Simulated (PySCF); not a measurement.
# BLYP/aug-cc-pVTZ run of NO+ (nitrosonium)

Aim: the vertical singlet–triplet gap of NO+ (nitrosonium) at BLYP/aug-cc-pVTZ, from 2 runs. 

Program for the calculation: PySCF 2.14.0.

2 further runs of the same task are left out: 2 set aside as unsound or not needed. Runs told in other sessions of the task aren't counted.

**1. The molecule**

NO+ has 2 atoms, charge +1, and is taken as a singlet. SMILES: `N#[O+]`. Geometry: the measured bond length.

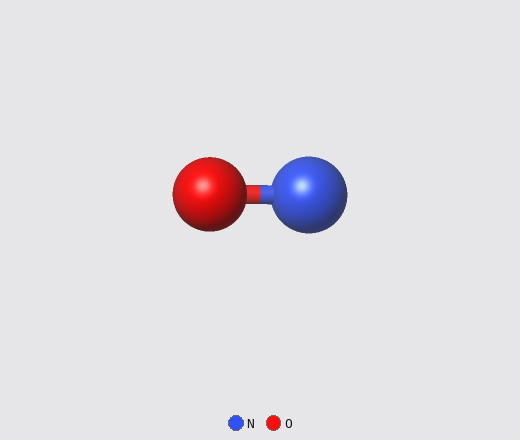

The structure, seen from a chosen angle (nitrogen blue, oxygen red).

**2. A single-point energy at BLYP/aug-cc-pVTZ**

The input, calc.py:

```python
# nitrosyl
from pyscf import gto, dft

mol = gto.M(
    atom='''
N      0.000000     0.000000     0.000000
O      0.000000     0.000000     1.063220
''',
    max_memory=1860,
    verbose=3,
    charge=1,
    basis='aug-cc-pvtz',
)

ks = dft.RKS(mol)
ks.xc = 'blyp'
ks.conv_tol = 1e-10
ks.grids.level = 5
ks.kernel()
if not ks.converged:
    ks = ks.newton().run(ks.mo_coeff, ks.mo_occ)

energy = ks.e_tot
print('Final energy', energy)
```

Launch:

```console
$ OMP_NUM_THREADS=1 python calc.py
```

What it wrote:

```text
converged SCF energy = -129.586667404735
Final energy -129.58666740473467
```

Run time: 4.5 s. Hardware: 1 thread of Arm Neoverse V2, shared host; peak memory 0.42 GiB.

**3. The triplet**

The input, calc.py:

```python
from pyscf import gto, dft

mol = gto.Mole()
mol.atom = '''
N        0.000000       0.000000       0.000000
O        0.000000       0.000000       1.063220
'''
mol.verbose = 4
mol.charge = 1
mol.basis = 'aug-cc-pvtz'
mol.spin = 2
mol.max_memory = 1860
mol.build()

calc0 = dft.UKS(mol, xc='blyp')
calc0.conv_tol = 1e-10
calc0.grids.level = 5
calc0.kernel()
if not calc0.converged:
    calc0 = calc0.newton().run(calc0.mo_coeff, calc0.mo_occ)

etot = calc0.e_tot
print('E = %.10f Eh' % etot)
```

Launch:

```console
$ OMP_NUM_THREADS=1 python calc.py
```

What it wrote:

```text
PySCF version 2.14.0

[INPUT] num. atoms = 2
[INPUT] num. electrons = 14
[INPUT] charge = 1
[INPUT] spin (= nelec alpha-beta = 2S) = 2
[INPUT] symmetry False subgroup None
[INPUT] Mole.unit = angstrom
[INPUT] Symbol           X                Y                Z      unit          X                Y                Z       unit  Magmom
[INPUT]  1 N      0.000000000000   0.000000000000   0.000000000000 AA    0.000000000000   0.000000000000   0.000000000000 Bohr   0.0
[INPUT]  2 O      0.000000000000   0.000000000000   1.063220000000 AA    0.000000000000   0.000000000000   2.009194610160 Bohr   0.0

nuclear repulsion = 27.8718645355806
number of shells = 26
number of NR pGTOs = 116
number of NR cGTOs = 92
basis = aug-cc-pvtz
ecp = {}

[... 34 lines left out ...]
[... the frontier-level lines of each cycle are left out ...]
[... 3 lines left out ...]
[... 5 lines left out ...]
[... 5 lines left out ...]
[... 5 lines left out ...]
[... 5 lines left out ...]
[... 5 lines left out ...]
[... 5 lines left out ...]
[... 1 line left out ...]
cycle= 7 E= -129.30718661279  delta_E= -3.95e-06  |g|= 0.000756  |ddm|= 0.00171


cycle= 8 E= -129.307187028641  delta_E= -4.16e-07  |g|= 5.51e-05  |ddm|= 0.000869


cycle= 9 E= -129.30718703038  delta_E= -1.74e-09  |g|= 7.08e-05  |ddm|= 9.35e-05


cycle= 10 E= -129.307187032073  delta_E= -1.69e-09  |g|= 1.77e-05  |ddm|= 3.57e-05


cycle= 11 E= -129.307187032209  delta_E= -1.36e-10  |g|= 8.58e-07  |ddm|= 1.17e-05


cycle= 12 E= -129.307187032209  delta_E= -3.13e-13  |g|= 4.68e-07  |ddm|= 3.55e-06


Extra cycle  E= -129.30718703221  delta_E= -9.95e-13  |g|= 4.65e-07  |ddm|= 4.09e-06
converged SCF energy = -129.30718703221  <S^2> = 2.0054769  2S+1 = 3.003649
E = -129.3071870322 Eh
```

It took 8.7 s on 1 thread of Arm Neoverse V2, shared host; peak memory 0.43 GiB.

**4. Outcome**

At BLYP/aug-cc-pVTZ:

| quantity | value |
| --- | --- |
| singlet: total energy | -129.58667 Eh |
| singlet: HOMO energy | -23.10 eV |
| singlet: LUMO energy | -14.50 eV |
| singlet: HOMO–LUMO gap | 8.61 eV |
| triplet: total energy | -129.30719 Eh |
| triplet: HOMO energy (highest over α and β) | -15.30 eV |
| triplet: ⟨S²⟩ | 2.005 |
| vertical energy of the triplet above the singlet | 7.605 eV |

What this shows: At this shape the triplet lies 7.61 eV (734 kJ/mol) above the singlet.
